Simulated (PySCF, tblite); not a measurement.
**C₃H₁₅GeNSi₂: geometry, infrared bands and NMR shifts**

What infrared bands and NMR shifts should C₃H₁₅GeNSi₂ (`C[SiH2][Ge@]([CH3])([NH2])[CH2][SiH3]`) show?

Programs: tblite 0.8.0 and PySCF 2.14.0, with density-fitted response routines of our own. Each step states its level of theory. These are calculated values for one molecule in the gas phase, unless marked as measured. Atoms count from 0, in the outputs and in this text.

## (1) Starting geometry

22 atoms, charge 0, multiplicity 1; geometry from: force field or distance geometry start.

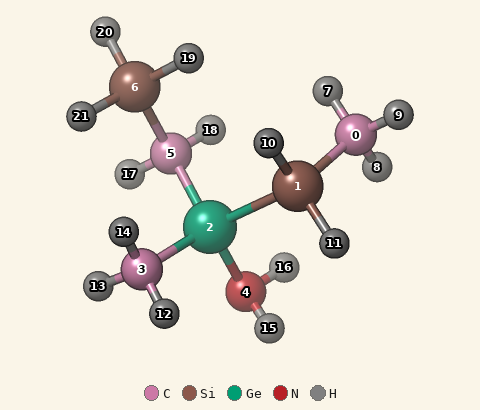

As it starts; carbon pink, silicon brown, germanium teal, nitrogen red, hydrogen grey, atoms numbered; sticks join atoms by distance.

## (2) Relaxing the molecule with GFN2-xTB

The job: settings as JSON, then the geometry in Å.

```
{"job": {"kind": "relax", "xc": "GFN2-xTB", "basis": "xTB"}, "charge": 0, "multiplicity": 1}
C     -2.378800     1.381700     0.390300
Si    -1.241800     0.920400    -1.009900
Ge     0.098300    -0.853200    -0.309400
C      1.464300    -1.171100    -1.655300
N     -0.973900    -2.373400    -0.134400
C      0.894600    -0.450700     1.410100
Si     1.974200     1.077700     1.291700
H     -1.783900     1.692900     1.279700
H     -3.016300     0.510000     0.655700
H     -3.035200     2.227900     0.074800
H     -0.386700     2.062600    -1.339400
H     -2.021900     0.510000    -2.176800
H      0.982500    -1.489400    -2.587900
H      2.144900    -1.983100    -1.291900
H      2.045100    -0.241800    -1.813200
H     -1.440400    -2.517000    -1.053200
H     -1.726100    -2.132000     0.543800
H      1.519200    -1.316900     1.733100
H      0.098200    -0.273500     2.166400
H      1.161800     2.228300     0.893200
H      2.566600     1.354500     2.615400
H      3.044800     0.855500     0.316200
```

Launch:

```bash
> OMP_NUM_THREADS=1 python probes_run.py task.json out
```

One launch serves the whole session: the jobs run in the order shown.

Log:

```text
step      E/eV     max force
  0    -608.20389    1.236
  1    -608.33581    0.491
  2    -608.37281    0.314
  3    -608.39674    0.330
  4    -608.42739    0.362
  5    -608.44390    0.283
  6    -608.45873    0.349
  7    -608.47314    0.357
  8    -608.48611    0.280
  9    -608.49534    0.224
 10    -608.50189    0.165
 11    -608.50705    0.206
 12    -608.51229    0.190
 13    -608.51814    0.230
 14    -608.52368    0.172
 15    -608.52812    0.161
 16    -608.53212    0.170
 17    -608.53702    0.225
 18    -608.54334    0.283
 19    -608.54969    0.237
 20    -608.55403    0.118
 21    -608.55655    0.126
 22    -608.55862    0.128
 23    -608.56088    0.134
 24    -608.56305    0.123
 25    -608.56475    0.101
 26    -608.56593    0.102
 27    -608.56683    0.067
 28    -608.56762    0.062
 29    -608.56839    0.072
 30    -608.56918    0.080
 31    -608.56985    0.068
 32    -608.57032    0.044
 33    -608.57065    0.043
 34    -608.57098    0.068
 35    -608.57141    0.077
 36    -608.57189    0.058
 37    -608.57225    0.042
 38    -608.57247    0.029
 39    -608.57266    0.033
 40    -608.57290    0.049
 41    -608.57321    0.055
 42    -608.57352    0.045
 43    -608.57377    0.039
 44    -608.57397    0.031
 45    -608.57413    0.027
 46    -608.57427    0.027
 47    -608.57439    0.027
 48    -608.57452    0.032
 49    -608.57467    0.033
 50    -608.57481    0.031
 51    -608.57494    0.029
 52    -608.57506    0.025
 53    -608.57519    0.025
 54    -608.57531    0.025
 55    -608.57539    0.020
 56    -608.57546    0.022
 57    -608.57556    0.034
 58    -608.57574    0.044
 59    -608.57599    0.054
 60    -608.57623    0.041
 61    -608.57638    0.027
 62    -608.57649    0.024
 63    -608.57660    0.029
 64    -608.57672    0.034
 65    -608.57683    0.021
 66    -608.57690    0.020
 67    -608.57697    0.022
 68    -608.57705    0.025
 69    -608.57713    0.021
 70    -608.57718    0.015
 71    -608.57722    0.014
 72    -608.57725    0.021
 73    -608.57732    0.029
 74    -608.57741    0.030
 75    -608.57749    0.019
 76    -608.57754    0.012
 77    -608.57757    0.012
 78    -608.57760    0.014
 79    -608.57764    0.021
 80    -608.57769    0.021
 81    -608.57774    0.013
 82    -608.57776    0.013
 83    -608.57779    0.012
 84    -608.57782    0.019
 85    -608.57787    0.023
 86    -608.57792    0.019
 87    -608.57799    0.022
 88    -608.57806    0.026
 89    -608.57814    0.029
 90    -608.57824    0.030
 91    -608.57831    0.019
 92    -608.57835    0.011
 93    -608.57837    0.011
 94    -608.57840    0.018
 95    -608.57843    0.020
 96    -608.57847    0.018
 97    -608.57850    0.014
 98    -608.57852    0.010
```

Along the way: (not every step is listed)

| step | energy from step 0 (eV) | largest force (eV/Å) |
| --- | --- | --- |
| 0 | 0.0000 | 1.2362 |
| 1 | -0.1319 | 0.4914 |
| 2 | -0.1689 | 0.3144 |
| 3 | -0.1929 | 0.3300 |
| 4 | -0.2235 | 0.3622 |
| 5 | -0.2400 | 0.2833 |
| 6 | -0.2548 | 0.3487 |
| 7 | -0.2692 | 0.3574 |
| 8 | -0.2822 | 0.2799 |
| 16 | -0.3282 | 0.1703 |
| 24 | -0.3592 | 0.1232 |
| 32 | -0.3664 | 0.0437 |
| 40 | -0.3690 | 0.0491 |
| 48 | -0.3706 | 0.0320 |
| 56 | -0.3716 | 0.0220 |
| 64 | -0.3728 | 0.0337 |
| 72 | -0.3734 | 0.0206 |
| 80 | -0.3738 | 0.0209 |
| 88 | -0.3742 | 0.0260 |
| 93 | -0.3745 | 0.0109 |
| 94 | -0.3745 | 0.0177 |
| 95 | -0.3745 | 0.0203 |
| 96 | -0.3746 | 0.0181 |
| 97 | -0.3746 | 0.0137 |
| 98 | -0.3746 | 0.0095 |

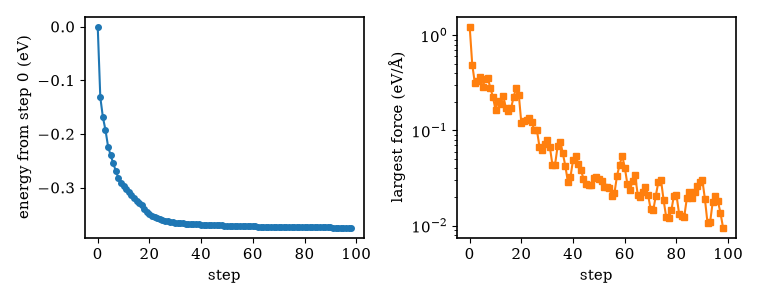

Energy and largest force along the relaxation.

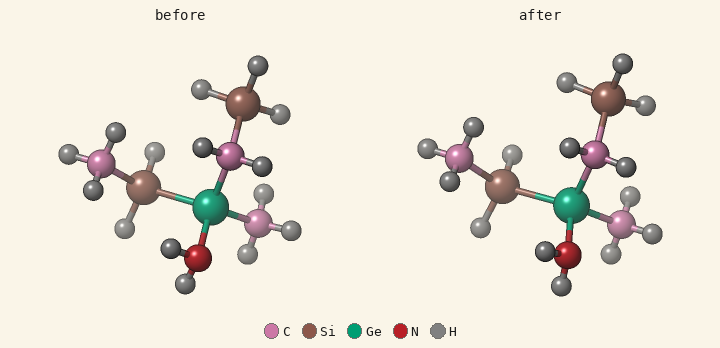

The geometry before (left) and after (right).

Close pairs (by a distance rule), those that changed most:

| bond | before (Å) | after (Å) | change (Å) |
| --- | --- | --- | --- |
| Ge2–C5 | 1.937 | 1.998 | +0.061 |
| Si1–Ge2 | 2.331 | 2.379 | +0.049 |
| Ge2–C3 | 1.944 | 1.984 | +0.041 |
| C0–Si1 | 1.862 | 1.900 | +0.038 |
| C3–H13 | 1.120 | 1.086 | -0.034 |
| C0–H9 | 1.116 | 1.086 | -0.031 |
| N4–H16 | 1.041 | 1.011 | -0.030 |
| N4–H15 | 1.040 | 1.010 | -0.030 |

The final coordinates are the input of the step that follows.

## (3) Harmonic vibrations with GFN2-xTB

The job: settings as JSON, then the geometry in Å.

```
{"job": {"kind": "ir", "xc": "GFN2-xTB", "basis": "xTB"}, "charge": 0, "multiplicity": 1}
C     -2.464491     1.579217     0.350263
Si    -1.360447     0.989321    -1.078906
Ge     0.041363    -0.796443    -0.367100
C      1.429504    -1.224422    -1.719002
N     -0.799066    -2.425766    -0.104921
C      0.932768    -0.465018     1.390365
Si     2.030644     1.072565     1.439368
H     -1.864764     1.910261     1.194077
H     -3.112744     0.779859     0.700853
H     -3.097207     2.408379     0.049283
H     -0.552903     2.114162    -1.561905
H     -2.230516     0.577954    -2.194244
H      0.981334    -1.494070    -2.671931
H      2.038086    -2.060266    -1.386519
H      2.081197    -0.371846    -1.886690
H     -1.187745    -2.851437    -0.934882
H     -1.516968    -2.441484     0.606532
H      1.521445    -1.348792     1.634291
H      0.167365    -0.382707     2.162801
H      1.242084     2.259442     1.080918
H      2.562310     1.246598     2.795850
H      3.148342     0.943879     0.500651
```

Log:

```text
mode    cm-1     km/mol
  1      21.4      0.07
  2      36.9      0.12
  3      71.7      1.13
  4      86.4      1.02
  5      98.7      0.17
  6     106.5      0.79
  7     121.2      1.62
  8     136.6      1.72
  9     146.6      2.90
 10     162.3      8.19
 11     172.6     14.56
 12     192.7      4.84
 13     200.0     22.88
 14     325.9      1.87
 15     394.1     14.70
 16     463.5      7.13
 17     488.3      9.98
 18     528.3    279.27
 19     551.5      3.75
 20     562.5     29.26
 21     605.6    116.16
 22     639.7    263.17
 23     645.2     54.15
 24     673.1     76.49
 25     730.1     28.47
 26     743.0     51.94
 27     755.8    149.84
 28     771.5     26.78
 29     783.9    170.20
 30     790.4    302.19
 31     791.3    256.99
 32     793.6    110.92
 33     804.0    190.78
 34     817.6    121.40
 35     831.6    255.83
 36     985.2      3.23
 37    1086.6     55.65
 38    1323.0      3.00
 39    1364.1      8.36
 40    1440.8      1.26
 41    1471.0      1.70
 42    1475.3      0.87
 43    1483.4      0.06
 44    1487.2      0.49
 45    1517.2     23.93
 46    2165.3    425.71
 47    2202.8    248.69
 48    2222.4    325.29
 49    2226.8    392.74
 50    2240.1    270.68
 51    2955.6     45.39
 52    2973.0     26.79
 53    3011.3     42.99
 54    3022.4     15.38
 55    3023.2     24.08
 56    3023.8     45.56
 57    3028.0     18.73
 58    3041.9     22.22
 59    3418.9      1.96
 60    3443.2      8.65
```

Which atoms move in the most intense modes:

| cm⁻¹ | km/mol | atoms |
| --- | --- | --- |
| 528 | 279.3 | N4 65 %, H16 11 %, Ge2 11 %, H15 11 % |
| 640 | 263.2 | H11 20 %, H16 18 %, H15 16 %, H10 15 % |
| 790 | 302.2 | H14 18 %, H16 17 %, H15 13 % |
| 791 | 257.0 | H20 50 %, H19 20 %, H21 14 % |
| 2165 | 425.7 | H11 96 % |
| 2222 | 325.3 | H10 71 %, H20 18 % |
| 2227 | 392.7 | H20 77 %, H10 19 % |
| 2240 | 270.7 | H21 95 % |

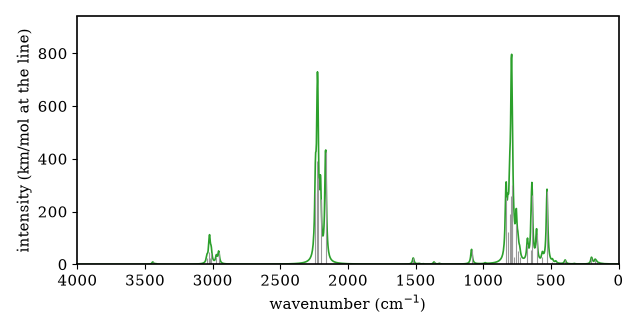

The infrared spectrum from these modes, unscaled. Lines are broadened to a width of 14 cm⁻¹ (Lorentzian).

## (4) Shielding tensors: PBE0/pcSseg-1

Settings changed since step 3:

```diff
@@ -1,2 +1,2 @@
-{"job": {"kind": "ir", "xc": "GFN2-xTB", "basis": "xTB"}, "charge": 0, "multiplicity": 1}
+{"job": {"kind": "nmr", "xc": "PBE0", "basis": "pcSseg-1"}, "charge": 0, "multiplicity": 1}
 C     -2.464491     1.579217     0.350263
```

With the program's defaults for keys left out, this is: GIAO PBE0/pcSseg-1 NMR shielding, non-relativistic, gas phase.

Log:

```text
coarse grid: 77984 points
cycle   1  E = -2832.9990755411  dE = -5.840e-01  |g| = 1.050e+00  |ddm| = 4.165e+00
cycle   2  E = -2832.8937060498  dE =  1.054e-01  |g| = 1.220e+00  |ddm| = 1.407e+00
cycle   3  E = -2833.1292403594  dE = -2.355e-01  |g| = 1.501e-01  |ddm| = 9.837e-01
cycle   4  E = -2833.1338496074  dE = -4.609e-03  |g| = 6.349e-02  |ddm| = 1.806e-01
cycle   5  E = -2833.1346373149  dE = -7.877e-04  |g| = 9.180e-03  |ddm| = 5.641e-02
cycle   6  E = -2833.1346592875  dE = -2.197e-05  |g| = 2.752e-03  |ddm| = 1.407e-02
cycle   7  E = -2833.1346611587  dE = -1.871e-06  |g| = 7.820e-04  |ddm| = 3.368e-03
final grid: 162088 points
cycle   8  E = -2833.1346475274  dE = -1.155e-07  |g| = 1.033e-03  |ddm| = 3.946e-03
cycle   9  E = -2833.1346472602  dE =  2.672e-07  |g| = 1.458e-03  |ddm| = 2.319e-03
cycle  10  E = -2833.1346478106  dE = -5.504e-07  |g| = 7.911e-05  |ddm| = 1.325e-03
cycle  11  E = -2833.1346478120  dE = -1.468e-09  |g| = 2.222e-05  |ddm| = 1.027e-04
cycle  12  E = -2833.1346478121  dE = -1.019e-10  |g| = 6.300e-06  |ddm| = 2.410e-05
converged SCF energy = -2833.1346478121

GIAO shielding tensors (ppm)
atom      isotropic    diamagn.    paramagn.     s11        s22        s33       span
  0 C      197.794     253.329     -55.535    191.593    200.141    201.647     10.053
  1 Si     425.098     882.223    -457.125    397.677    411.815    465.802     68.125
  2 Ge    1324.395    2760.209   -1435.814   1271.222   1294.839   1407.125    135.904
  3 C      185.157     252.430     -67.273    175.183    184.614    195.673     20.491
  4 N      252.464     319.912     -67.448    215.261    256.280    285.850     70.589
  5 C      189.113     257.720     -68.607    178.408    188.338    200.593     22.185
  6 Si     425.786     880.560    -454.774    402.240    405.575    469.543     67.302
  7 H       31.566      32.944      -1.378     25.846     30.948     37.903     12.057
  8 H       31.618      31.635      -0.017     26.551     29.931     38.374     11.823
  9 H       31.280      28.222       3.058     25.882     27.553     40.405     14.523
 10 H       27.734      30.627      -2.893     24.161     26.154     32.887      8.726
 11 H       27.873      30.303      -2.430     23.861     26.204     33.554      9.693
 12 H       31.351      31.021       0.330     26.350     28.426     39.277     12.927
 13 H       31.309      30.642       0.667     26.514     28.169     39.244     12.730
 14 H       31.421      32.416      -0.995     26.135     29.176     38.951     12.817
 15 H       32.205      32.785      -0.580     23.851     27.688     45.077     21.227
 16 H       31.947      33.965      -2.018     23.877     28.171     43.792     19.915
 17 H       31.478      32.170      -0.692     25.922     29.198     39.314     13.392
 18 H       31.503      34.332      -2.829     26.400     29.506     38.604     12.204
 19 H       27.841      30.603      -2.763     23.350     27.941     32.230      8.880
 20 H       27.569      28.833      -1.264     23.742     24.687     34.278     10.536
 21 H       27.835      30.139      -2.303     23.628     26.950     32.928      9.300
```

Wall time 1.8 min (1 thread of Arm Neoverse N1, shared host); peak memory 1.1 GiB.

The references, computed at this level on geometries of the same kind, shield at (ppm): ¹H TMS 31.72, ¹³C TMS 186.9, ²⁹Si TMS 349.2, ¹⁵N NH3 267.7, ⁷³Ge GeMe4 1331. Their shielding less the atom's gives the shift. The references are single molecules in the gas phase, so shifts against H2O, NH3, PH3, H3PO4 or CFCl3 are not on the usual liquid scales and can be off by tens of ppm. Atoms listed in one row are averaged.

| atoms | environment | σ (ppm) | δ (ppm) |
| --- | --- | --- | --- |
| C3 | methyl carbon bonded to Ge | 185.2 | 1.8 |
| C5 | sp3 CH2 bonded to Ge and Si | 189.1 | -2.2 |
| C0 | methyl carbon bonded to Si | 197.8 | -10.9 |
| H10 | hydrogen on a silicon bonded to C, Ge | 27.73 | 3.98 |
| H19, H20, H21 | hydrogen on a silicon bonded to C | 27.75 | 3.97 |
| H11 | hydrogen on a silicon bonded to C, Ge | 27.87 | 3.84 |
| H12, H13, H14 | hydrogen on a methyl carbon bonded to Ge | 31.36 | 0.36 |
| H17 | hydrogen on an sp3 CH2 bonded to Ge and Si | 31.48 | 0.24 |
| H7, H8, H9 | hydrogen on a methyl carbon bonded to Si | 31.49 | 0.23 |
| H18 | hydrogen on an sp3 CH2 bonded to Ge and Si | 31.50 | 0.21 |
| H15, H16 | hydrogen on a nitrogen bonded to Ge | 32.08 | -0.36 |
| Si1 | silicon bonded to C, Ge, 2 H | 425.1 | -75.9 |
| Si6 | silicon bonded to C, 3 H | 425.8 | -76.6 |
| Ge2 | germanium bonded to 2 C, N, Si | 1324 | 7 |
| N4 | nitrogen bonded to Ge, 2 H | 252.5 | 15.3 |

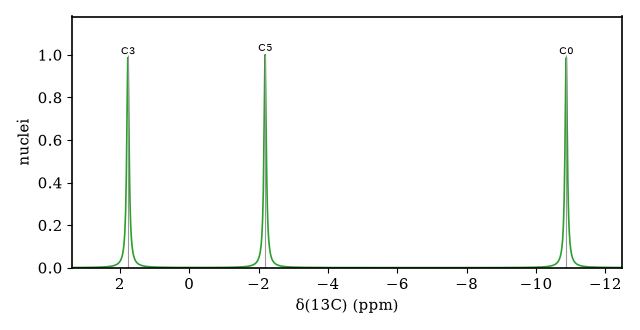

¹³C lines at the computed shifts, without couplings. Lines are broadened to a width of 0.08 ppm (Lorentzian).

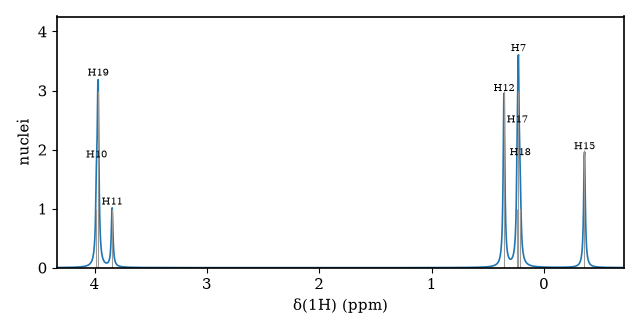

¹H lines at the computed shifts, without couplings. Lines are broadened to a width of 0.02 ppm (Lorentzian).

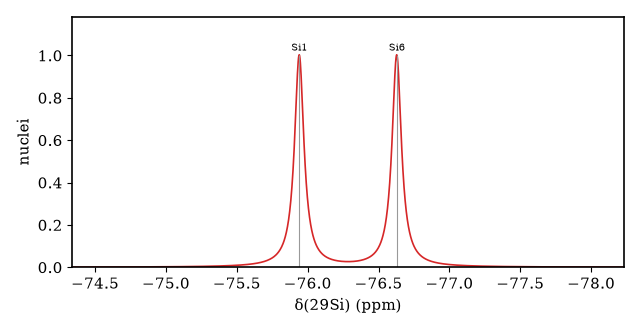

²⁹Si lines at the computed shifts, without couplings. Lines are broadened to a width of 0.08 ppm (Lorentzian).

Charges from the same density, by scheme (e):

| atoms | Mulliken | IAO | Hirshfeld | ESP fit |
| --- | --- | --- | --- | --- |
| C0 | -0.62 | -0.70 | -0.21 | -0.47 |
| Si1 | 0.50 | 0.43 | 0.24 | 0.31 |
| Ge2 | 0.46 | 0.78 | 0.36 | 0.58 |
| C3 | -0.52 | -0.68 | -0.21 | -0.48 |
| N4 | -0.67 | -0.80 | -0.33 | -0.99 |
| C5 | -0.77 | -0.78 | -0.24 | -0.36 |
| Si6 | 0.50 | 0.60 | 0.30 | 0.32 |

Hirshfeld charges:

C0 -0.21; Si1 0.24; Ge2 0.36; C3 -0.21; N4 -0.33; C5 -0.24; Si6 0.30; H7 0.04; H8 0.04; H9 0.04; H10 -0.08; H11 -0.08; H12 0.04; H13 0.04; H14 0.03; H15 0.10; H16 0.10; H17 0.04; H18 0.04; H19 -0.08; H20 -0.08; H21 -0.08

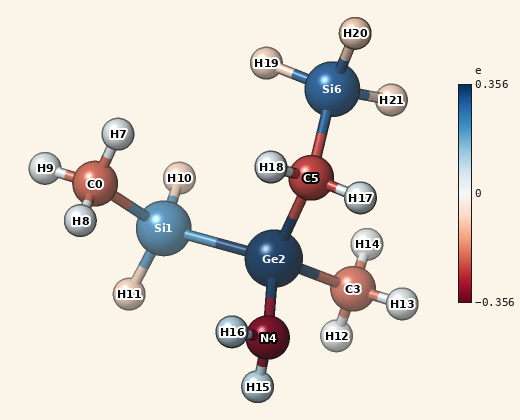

Hirshfeld charges, as colours on the atoms.

Mayer bond orders: C0–Si1 0.95, Si1–Ge2 0.87, Ge2–C3 1.02, Ge2–N4 0.90, Ge2–C5 0.95, C5–Si6 0.92.

Orbitals, density, ELF and potential are computed afterwards from the orbital file.

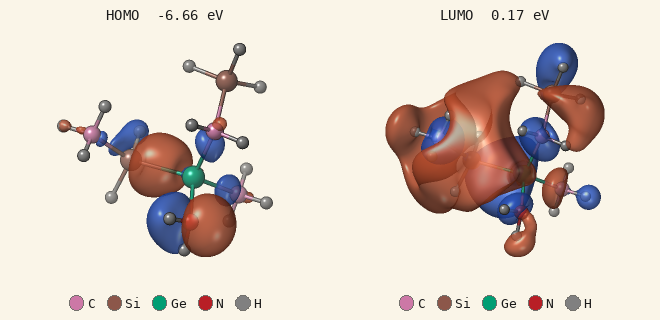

Frontier orbitals at PBE0/pcSseg-1; each surface holds 70 % of the orbital's density, blue and red mark the sign.

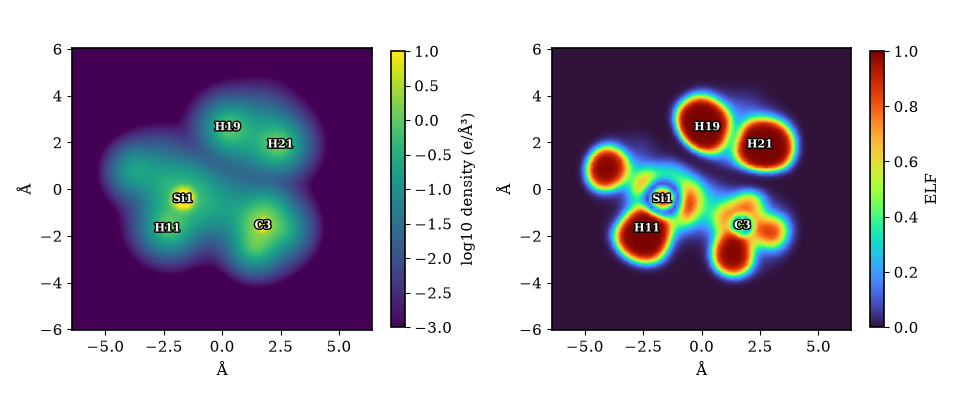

Density (left) and ELF (right) in a plane through or near 5 of the atoms.

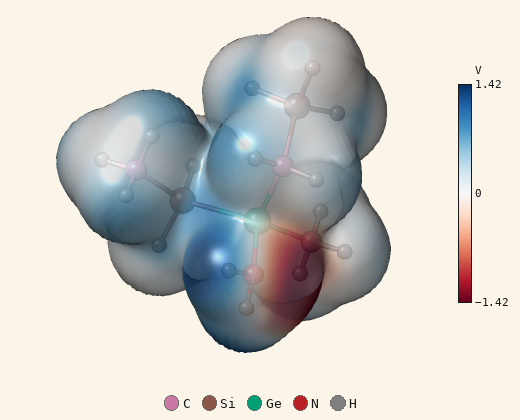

The potential that a unit positive charge feels on the 0.002 e/bohr³ surface, from -1.42 V near N4 to 1.27 V near H16.

## (5) What came out

```
                                                              quantity                                                value
                             strongest single infrared mode (GFN2-xTB)                                2165 cm⁻¹, 426 km/mol
                                          zero-point energy (GFN2-xTB)                                       102.5 kcal/mol
                                ¹³C shifts against TMS (PBE0/pcSseg-1)                                 1.8, -2.2, -10.9 ppm
¹H shifts against TMS (PBE0/pcSseg-1, means over atoms taken as alike)  3.98, 3.97, 3.84, 0.36, 0.24, 0.23, 0.21, -0.36 ppm
                               ²⁹Si shifts against TMS (PBE0/pcSseg-1)                                     -75.9, -76.6 ppm
                             ⁷³Ge shifts against GeMe4 (PBE0/pcSseg-1)                                                7 ppm
                                ¹⁵N shifts against NH3 (PBE0/pcSseg-1)                                             15.3 ppm
                                 surface potential, least and greatest                                   -1.42 V and 1.27 V
```

**Reading.** Over 98 steps the energy fell by 0.375 eV; of the close pairs, Ge2–C5 changed most, 1.937 to 1.998 Å. All 60 modes are real, so the xTB geometry is a minimum. The strongest single mode, at 2165 cm⁻¹, moves mainly H11. Unscaled tight-binding wavenumbers are off by several per cent, some by more. Its intensities can rank the bands wrongly. At PBE0/pcSseg-1: Shielding is most anisotropic at Ge2 (span 136 ppm, paramagnetic term -1436 ppm). Spin-orbit coupling is left out, which matters for shieldings and couplings at and beside the heavy atoms.
